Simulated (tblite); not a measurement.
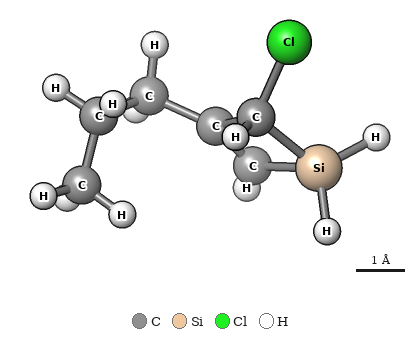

Figure 1. The structure as given in the input (ball-and-stick view, seen at a tilt). Bond lengths as drawn: C–C 1.35 to 1.59 Å, C–Cl 1.78 Å, C–H 1.08 to 1.10 Å, C–Si 1.86 to 1.88 Å and H–Si 1.49 Å.

Geometry relaxation of C$_{6}$H$_{11}$ClSi (part 1 of 4)

System: C$_{6}$H$_{11}$ClSi.
Method: GFN2-xTB geometry optimisation, gas phase (tblite 0.8.0).

It belongs to a series of runs on one base structure; here: H on C replaced by nPr.

**The input**
```
{"job": {"kind": "relax", "xc": "GFN2-xTB", "basis": "xTB"}, "charge": 0, "multiplicity": 1}
C      2.158400     1.014000    -0.435000
C      1.802300     0.113600     0.729000
C      0.905500    -1.053500     0.350600
C     -0.552100    -0.560100    -0.062200
C     -1.226200    -0.667900    -1.221500
Si    -2.808200     0.115300    -0.630100
C     -1.598300     0.202700     0.810900
Cl    -2.335700    -0.625200     2.197500
H      2.621300     0.446700    -1.244800
H      1.255400     1.514800    -0.824300
H      2.850500     1.790900    -0.117200
H      1.341100     0.702000     1.536000
H      2.734500    -0.298200     1.155900
H      1.339500    -1.620200    -0.482600
H      0.794700    -1.727000     1.198800
H     -0.958100    -1.101200    -2.175200
H     -3.091800     1.405900    -1.313400
H     -3.925200    -0.867700    -0.574000
H     -1.317300     1.224400     1.094200
```

The first line tells a small driver script what to run in tblite; the rest is the geometry in Å.

Command:
```bash
OMP_NUM_THREADS=1 python <driver script> task.json out
```

**Output**
```
step      E/eV     max force
  0    -671.22883    2.427
  1    -671.37421    0.943
  2    -671.44519    0.640
  3    -671.49437    0.685
  4    -671.57381    0.725
  5    -671.61730    0.630
  6    -671.65623    0.547
  7    -671.67455    0.357
  8    -671.68619    0.338
  9    -671.69381    0.226
 10    -671.69938    0.187
 11    -671.70336    0.187
 12    -671.70642    0.184
 13    -671.70916    0.149
 14    -671.71207    0.173
 15    -671.71486    0.163
 16    -671.71722    0.130
 17    -671.71929    0.133
 18    -671.72125    0.122
 19    -671.72295    0.104
 20    -671.72416    0.065
 21    -671.72497    0.076
 22    -671.72563    0.084
 23    -671.72627    0.081
 24    -671.72688    0.071
 25    -671.72742    0.060
 26    -671.72786    0.051
 27    -671.72823    0.040
 28    -671.72856    0.035
 29    -671.72884    0.045
 30    -671.72910    0.045
 31    -671.72934    0.037
 32    -671.72955    0.034
 33    -671.72973    0.035
 34    -671.72989    0.036
 35    -671.73003    0.033
 36    -671.73017    0.026
 37    -671.73032    0.026
 38    -671.73048    0.033
 39    -671.73063    0.032
 40    -671.73077    0.028
 41    -671.73087    0.029
 42    -671.73096    0.024
 43    -671.73103    0.024
 44    -671.73110    0.017
 45    -671.73116    0.018
 46    -671.73121    0.016
 47    -671.73127    0.023
 48    -671.73135    0.024
 49    -671.73142    0.020
 50    -671.73148    0.019
 51    -671.73152    0.017
 52    -671.73157    0.017
 53    -671.73164    0.021
 54    -671.73172    0.021
 55    -671.73177    0.016
 56    -671.73181    0.014
 57    -671.73184    0.014
 58    -671.73188    0.014
 59    -671.73192    0.014
 60    -671.73195    0.015
 61    -671.73198    0.017
 62    -671.73202    0.018
 63    -671.73206    0.016
 64    -671.73209    0.015
 65    -671.73212    0.013
 66    -671.73215    0.017
 67    -671.73219    0.017
 68    -671.73223    0.014
 69    -671.73226    0.013
 70    -671.73228    0.014
 71    -671.73231    0.016
 72    -671.73233    0.013
 73    -671.73236    0.009
```

**Trajectory as extended XYZ (Å, eV, eV/Å), 43 of the 74 frames kept, from step=0 to step=73**
```
19
Properties=species:S:1:pos:R:3:forces:R:3 step=0 energy=-671.22883
C     2.1584    1.0140   -0.4350   -0.3940   0.3570  -0.3570
C     1.8023    0.1136    0.7290    0.4250  -0.0720   0.6540
C     0.9055   -1.0535    0.3506   -2.2190   0.6920  -0.6980
C    -0.5521   -0.5601   -0.0622    0.9630  -0.3520   0.7260
C    -1.2262   -0.6679   -1.2215    0.4540  -0.3310  -0.1120
Si   -2.8082    0.1153   -0.6301   -1.1430   0.0990  -1.4190
C    -1.5983    0.2027    0.8109    0.8120   0.1140  -0.2600
Cl   -2.3357   -0.6252    2.1975    0.4890  -0.1560   0.4320
H     2.6213    0.4467   -1.2448   -0.0960   0.0680   0.1060
H     1.2554    1.5148   -0.8243    0.3450  -0.2710   0.0720
H     2.8505    1.7909   -0.1172    0.0340  -0.0270  -0.0010
H     1.3411    0.7020    1.5360   -0.0290  -0.1030  -0.2370
H     2.7345   -0.2982    1.1559   -0.2140   0.0640  -0.1530
H     1.3395   -1.6202   -0.4826   -0.2280   0.1980   0.0780
H     0.7947   -1.7270    1.1988   -0.0960   0.0060   0.0820
H    -0.9581   -1.1012   -2.1752    0.4230  -0.0220   0.2770
H    -3.0918    1.4059   -1.3134   -0.1130  -0.3520   0.3150
H    -3.9252   -0.8677   -0.5740    0.3160   0.5420   0.1520
H    -1.3173    1.2244    1.0942    0.2700  -0.4540   0.3420
19
Properties=species:S:1:pos:R:3:forces:R:3 step=2 energy=-671.44519
C     2.1511    1.0214   -0.4399    0.1060  -0.1270   0.2030
C     1.8067    0.1125    0.7407   -0.3810  -0.0050  -0.2700
C     0.8429   -1.0339    0.3348    0.2750  -0.0270   0.2200
C    -0.5370   -0.5685   -0.0512   -0.3230   0.1880   0.2370
C    -1.2090   -0.6756   -1.2099   -0.0570  -0.2230  -0.4600
Si   -2.8314    0.1145   -0.6759    0.5320  -0.1980  -0.2960
C    -1.5753    0.2012    0.7959   -0.1160  -0.1170  -0.2350
Cl   -2.3147   -0.6301    2.2120    0.5640  -0.0240   0.0920
H     2.6173    0.4493   -1.2412   -0.0650   0.0240   0.0340
H     1.2624    1.5076   -0.8239   -0.1220   0.0010  -0.0820
H     2.8510    1.7899   -0.1181    0.0050   0.0150  -0.0250
H     1.3395    0.7000    1.5300   -0.0640   0.0740   0.0440
H     2.7301   -0.2992    1.1517   -0.0630  -0.1630  -0.0640
H     1.3268   -1.6100   -0.4782   -0.4780   0.3240   0.1190
H     0.7893   -1.7229    1.1972   -0.2590   0.2520  -0.1990
H    -0.9392   -1.1044   -2.1678    0.4510  -0.0450   0.3240
H    -3.0981    1.3969   -1.3039   -0.2260   0.1260  -0.0030
H    -3.9172   -0.8494   -0.5681   -0.1000   0.1800   0.1110
H    -1.3050    1.2098    1.1084    0.3220  -0.2550   0.2470
19
Properties=species:S:1:pos:R:3:forces:R:3 step=3 energy=-671.49437
C     2.1513    1.0210   -0.4371    0.0090  -0.0910   0.1060
C     1.8002    0.1122    0.7385   -0.2300  -0.0110  -0.1430
C     0.8286   -1.0283    0.3344    0.6100  -0.0490   0.3080
C    -0.5397   -0.5674   -0.0448   -0.5150   0.1480  -0.2160
C    -1.2042   -0.6818   -1.2127   -0.0260  -0.0930  -0.1080
Si   -2.8278    0.1102   -0.6960    0.6210  -0.1690  -0.0430
C    -1.5703    0.1980    0.7861   -0.3340   0.0100   0.0080
Cl   -2.2971   -0.6320    2.2184    0.5370  -0.0160  -0.0040
H     2.6148    0.4506   -1.2394   -0.0290  -0.0140   0.0080
H     1.2619    1.5054   -0.8254   -0.0970   0.0150  -0.0610
H     2.8512    1.7899   -0.1190    0.0080   0.0210   0.0070
H     1.3377    0.7008    1.5290   -0.0660   0.0860   0.0640
H     2.7279   -0.3028    1.1493   -0.1970  -0.1370  -0.1030
H     1.3135   -1.6004   -0.4744   -0.4280   0.2350  -0.0090
H     0.7826   -1.7165    1.1926   -0.2770   0.1770  -0.0790
H    -0.9243   -1.1065   -2.1597    0.5090  -0.1600   0.0850
H    -3.1044    1.3966   -1.3010   -0.2220   0.1950  -0.0610
H    -3.9166   -0.8401   -0.5641   -0.1600   0.1040   0.0930
H    -1.2949    1.2005    1.1178    0.2850  -0.2510   0.1490
19
Properties=species:S:1:pos:R:3:forces:R:3 step=5 energy=-671.61730
C     2.1471    1.0194   -0.4297   -0.1090   0.0590  -0.1410
C     1.7786    0.1128    0.7347    0.1280   0.1760   0.1680
C     0.8067   -1.0077    0.3446    0.2090   0.0280   0.0600
C    -0.5612   -0.5627   -0.0408    0.0470   0.0060  -0.2960
C    -1.1887   -0.7036   -1.2228    0.0920  -0.0150  -0.0570
Si   -2.7979    0.0947   -0.7549   -0.1090   0.2210   0.4220
C    -1.5762    0.1945    0.7668   -0.3710   0.0890   0.3540
Cl   -2.2176   -0.6401    2.2361    0.2810  -0.1080  -0.0920
H     2.6068    0.4524   -1.2341    0.0380  -0.0960  -0.0240
H     1.2584    1.4992   -0.8318   -0.0420   0.0630  -0.0070
H     2.8514    1.7899   -0.1200   -0.0670  -0.0320   0.0510
H     1.3293    0.7071    1.5288   -0.0330   0.0880   0.0920
H     2.7061   -0.3192    1.1355   -0.2500  -0.0800  -0.0520
H     1.2562   -1.5652   -0.4710   -0.0530  -0.1130  -0.3490
H     0.7480   -1.6942    1.1833   -0.2140  -0.1090   0.3190
H    -0.8502   -1.1255   -2.1392    0.4890  -0.3040  -0.2560
H    -3.1339    1.4036   -1.2953   -0.0880   0.0560  -0.0850
H    -3.9219   -0.8063   -0.5478   -0.0710   0.0620   0.0040
H    -1.2508    1.1602    1.1502    0.1230   0.0080  -0.1120
19
Properties=species:S:1:pos:R:3:forces:R:3 step=7 energy=-671.67455
C     2.1405    1.0211   -0.4322   -0.0560   0.0380  -0.0800
C     1.7704    0.1234    0.7388   -0.0220   0.0260   0.0340
C     0.8023   -0.9972    0.3524   -0.2160  -0.1150  -0.1170
C    -0.5684   -0.5576   -0.0487    0.0660   0.0470  -0.0630
C    -1.1765   -0.7173   -1.2383    0.0360   0.0940  -0.0250
Si   -2.7885    0.0992   -0.7631   -0.2010   0.1610   0.2470
C    -1.5947    0.1949    0.7721    0.2890  -0.0510  -0.0120
Cl   -2.1574   -0.6529    2.2423    0.0560  -0.2220   0.0510
H     2.6041    0.4479   -1.2321   -0.0010  -0.0620   0.0170
H     1.2526    1.5003   -0.8364   -0.0270   0.0680  -0.0150
H     2.8469    1.7880   -0.1181   -0.0730  -0.0070   0.0100
H     1.3228    0.7167    1.5349    0.0110   0.0840   0.0730
H     2.6826   -0.3336    1.1266   -0.0090  -0.0210   0.0780
H     1.2216   -1.5515   -0.4875    0.0780  -0.0930  -0.0760
H     0.7164   -1.6864    1.1949   -0.0670   0.0010   0.1110
H    -0.7812   -1.1522   -2.1383    0.1820  -0.1020   0.0170
H    -3.1551    1.4099   -1.2970    0.0040  -0.0440  -0.0460
H    -3.9285   -0.7832   -0.5387   -0.0080   0.0550  -0.0220
H    -1.2197    1.1399    1.1610   -0.0430   0.1430  -0.1820
19
Properties=species:S:1:pos:R:3:forces:R:3 step=9 energy=-671.69381
C     2.1354    1.0226   -0.4367   -0.0330  -0.0510   0.0610
C     1.7659    0.1272    0.7411   -0.1160  -0.0990  -0.0460
C     0.7959   -1.0020    0.3499   -0.0250  -0.0320  -0.0230
C    -0.5666   -0.5535   -0.0565    0.0140  -0.0140  -0.0310
C    -1.1736   -0.7141   -1.2464   -0.0510   0.1090  -0.0250
Si   -2.7938    0.1098   -0.7457    0.0860  -0.0270   0.0000
C    -1.5863    0.1930    0.7756    0.2120  -0.0320  -0.0730
Cl   -2.1378   -0.6698    2.2450    0.0940  -0.1410   0.0020
H     2.6035    0.4425   -1.2308   -0.0470  -0.0060   0.0350
H     1.2486    1.5056   -0.8389   -0.0110   0.0280  -0.0310
H     2.8409    1.7873   -0.1169   -0.0470   0.0120  -0.0170
H     1.3220    0.7243    1.5410    0.0250  -0.0050  -0.0340
H     2.6746   -0.3385    1.1290   -0.0090   0.0360   0.0540
H     1.2178   -1.5547   -0.4969    0.0370  -0.0340   0.1330
H     0.7034   -1.6844    1.2048   -0.0290   0.0750  -0.0920
H    -0.7525   -1.1655   -2.1370   -0.0350   0.0630   0.1890
H    -3.1605    1.4104   -1.3015    0.0080  -0.0150  -0.0170
H    -3.9323   -0.7752   -0.5379   -0.0290   0.0330   0.0100
H    -1.2146    1.1444    1.1513   -0.0440   0.1000  -0.0920
19
Properties=species:S:1:pos:R:3:forces:R:3 step=10 energy=-671.69938
C     2.1327    1.0220   -0.4370   -0.0330  -0.0520   0.0700
C     1.7621    0.1259    0.7412   -0.0700  -0.0690  -0.0350
C     0.7925   -1.0045    0.3480    0.0740   0.0100   0.0150
C    -0.5652   -0.5527   -0.0602    0.0120  -0.0210  -0.0210
C    -1.1738   -0.7098   -1.2492   -0.0440   0.0810  -0.0100
Si   -2.7944    0.1131   -0.7393    0.1230  -0.0620  -0.0570
C    -1.5775    0.1916    0.7752    0.0500   0.0090  -0.0200
Cl   -2.1298   -0.6792    2.2458    0.1360  -0.0770  -0.0560
H     2.6021    0.4405   -1.2295   -0.0560   0.0080   0.0330
H     1.2472    1.5081   -0.8404    0.0000  -0.0010  -0.0240
H     2.8377    1.7873   -0.1169   -0.0430   0.0000  -0.0140
H     1.3225    0.7267    1.5422    0.0050  -0.0420  -0.0630
H     2.6719   -0.3389    1.1313   -0.0390   0.0440   0.0250
H     1.2183   -1.5573   -0.4968    0.0330  -0.0400   0.1420
H     0.6988   -1.6822    1.2060   -0.0340   0.0530  -0.1000
H    -0.7446   -1.1682   -2.1321   -0.0790   0.0820   0.1480
H    -3.1617    1.4099   -1.3034    0.0110  -0.0080  -0.0050
H    -3.9341   -0.7719   -0.5375   -0.0200   0.0320   0.0210
H    -1.2146    1.1490    1.1452   -0.0230   0.0520  -0.0480
19
Properties=species:S:1:pos:R:3:forces:R:3 step=12 energy=-671.70642
C     2.1271    1.0195   -0.4347   -0.0210   0.0030  -0.0020
C     1.7551    0.1223    0.7404    0.0420   0.0340   0.0100
C     0.7900   -1.0059    0.3461    0.0720   0.0270   0.0200
C    -0.5626   -0.5522   -0.0653    0.0200   0.0360   0.0190
C    -1.1744   -0.7017   -1.2521    0.0290   0.0090   0.0370
Si   -2.7905    0.1143   -0.7365    0.0110  -0.0210  -0.0500
C    -1.5659    0.1908    0.7739   -0.1270   0.0470   0.0330
Cl   -2.1095   -0.6945    2.2437    0.1580  -0.0030  -0.0950
H     2.5973    0.4383   -1.2261   -0.0420  -0.0030   0.0080
H     1.2457    1.5104   -0.8434   -0.0070  -0.0360   0.0000
H     2.8313    1.7870   -0.1173   -0.0320  -0.0180   0.0100
H     1.3222    0.7273    1.5403   -0.0620  -0.0430  -0.0320
H     2.6656   -0.3377    1.1349   -0.0300   0.0200   0.0020
H     1.2199   -1.5624   -0.4902    0.0640  -0.0800   0.0520
H     0.6900   -1.6772    1.2035   -0.0410  -0.0280  -0.0020
H    -0.7366   -1.1684   -2.1201   -0.0710   0.0360  -0.0480
H    -3.1631    1.4085   -1.3055    0.0240  -0.0120   0.0080
H    -3.9368   -0.7647   -0.5354    0.0120   0.0340   0.0250
H    -1.2143    1.1557    1.1364    0.0020  -0.0040   0.0040
19
Properties=species:S:1:pos:R:3:forces:R:3 step=14 energy=-671.71207
C     2.1211    1.0177   -0.4328    0.0030   0.0370  -0.0560
C     1.7513    0.1216    0.7401    0.0460   0.0470   0.0360
C     0.7917   -1.0053    0.3460   -0.0410  -0.0260   0.0070
C    -0.5594   -0.5483   -0.0672    0.0270   0.0800   0.0180
C    -1.1723   -0.6949   -1.2523    0.0620  -0.0410   0.0200
Si   -2.7864    0.1135   -0.7395   -0.0860   0.0340   0.0010
C    -1.5643    0.1932    0.7735   -0.0340   0.0330  -0.0260
Cl   -2.0794   -0.7079    2.2359    0.0920  -0.0030  -0.0120
H     2.5899    0.4362   -1.2229   -0.0040  -0.0270  -0.0320
H     1.2432    1.5094   -0.8460   -0.0490  -0.0340   0.0120
H     2.8237    1.7856   -0.1170    0.0030   0.0050   0.0220
H     1.3168    0.7250    1.5368   -0.1020   0.0060   0.0360
H     2.6588   -0.3356    1.1382    0.0490  -0.0030   0.0160
H     1.2251   -1.5719   -0.4801    0.0570  -0.0600  -0.0100
H     0.6792   -1.6746    1.2010   -0.0200  -0.0510   0.0800
H    -0.7344   -1.1658   -2.1135   -0.0350  -0.0090  -0.1690
H    -3.1629    1.4066   -1.3065    0.0290   0.0070   0.0000
H    -3.9382   -0.7555   -0.5313    0.0130   0.0090   0.0230
H    -1.2133    1.1604    1.1303   -0.0100  -0.0050   0.0330
19
Properties=species:S:1:pos:R:3:forces:R:3 step=16 energy=-671.71722
C     2.1158    1.0175   -0.4339    0.0060  -0.0030  -0.0100
C     1.7500    0.1230    0.7418   -0.0210  -0.0210   0.0330
C     0.7934   -1.0072    0.3473   -0.0450  -0.0440   0.0240
C    -0.5541   -0.5396   -0.0689    0.0280   0.0150  -0.0650
C    -1.1678   -0.6903   -1.2524   -0.0060  -0.0390  -0.0630
Si   -2.7861    0.1144   -0.7409   -0.0080   0.0150   0.0080
C    -1.5646    0.1981    0.7714    0.1130   0.0000  -0.0640
Cl   -2.0455   -0.7209    2.2273    0.0140  -0.0110   0.0730
H     2.5826    0.4325   -1.2221    0.0160  -0.0120  -0.0370
H     1.2371    1.5063   -0.8477   -0.0570  -0.0240   0.0170
H     2.8167    1.7849   -0.1154    0.0210   0.0260  -0.0060
H     1.3047    0.7228    1.5356   -0.0610   0.0180   0.0350
H     2.6562   -0.3330    1.1429    0.0660   0.0220   0.0230
H     1.2348   -1.5855   -0.4699   -0.0180   0.0200   0.0160
H     0.6682   -1.6754    1.2036    0.0070   0.0000   0.0660
H    -0.7375   -1.1627   -2.1183   -0.0270   0.0040  -0.1140
H    -3.1600    1.4059   -1.3080    0.0160   0.0450  -0.0150
H    -3.9393   -0.7474   -0.5259   -0.0150  -0.0250   0.0260
H    -1.2143    1.1659    1.1262   -0.0270   0.0140   0.0540
```

The GFN2-xTB geometry optimisation behind this (19 atoms in its input) took 0.64 s of wall time on one thread of Arm Neoverse V1, with a peak memory of 0.18 GiB. The host was shared with other jobs.
